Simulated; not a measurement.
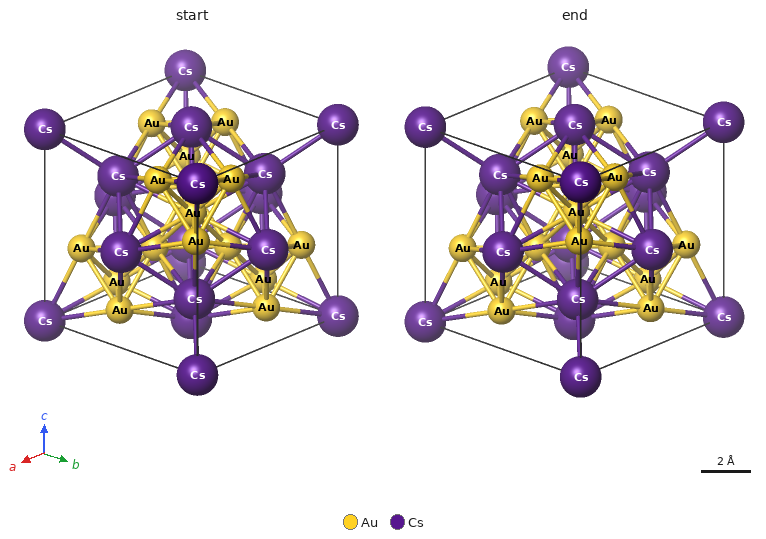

The structure of solid CsAu2 (a generated structure, set up in Fd-3m) before (left) and after (right) a relaxation, at one scale.

The picture is a ball-and-stick view of the conventional cell (4 times the calculation's cell), seen from a free direction. Lengths and directions refer to the drawn axes.

The start is a swapped structure.

These are results of DFT, PAW plane waves, PBE, not measurements. Set-up: plane-wave cutoff 420 eV; k-point mesh 6 × 6 × 6; occupations methfessel paxton; smearing width 0.0366 eV; no spin polarisation; cell and atoms relaxed; force threshold 0.03 eV/Å; at most 80 steps.

Summarise the run.

The energy falls by 9.4 meV per atom in 2 accepted moves (3 points after the start). All forces vanish by symmetry, so only the cell relaxes. Pressure: 2.34 GPa at the start and −0.03 GPa at the end. At 1 point the geometry stayed and the basis and grid were re-selected for the new cell (energy shift of 0.2 meV per atom at most each time). The atoms keep their places relative to the cell (all moves are under 0.005 Å). The volume changes by +5.3 %, with a = b = c 8.512 → 8.660 Å (+1.7 %). Near-neighbour distances that change, for instance: Cs–Cs 3.686 → 3.750 Å, Au–Cs 3.529 → 3.590 Å, Au–Au 3.010 → 3.062 Å. The space group stays Fd-3m (No. 227). The run took 54 s on 2 threads of Arm Neoverse N1, with other jobs on the host, peak memory 0.53 GiB.
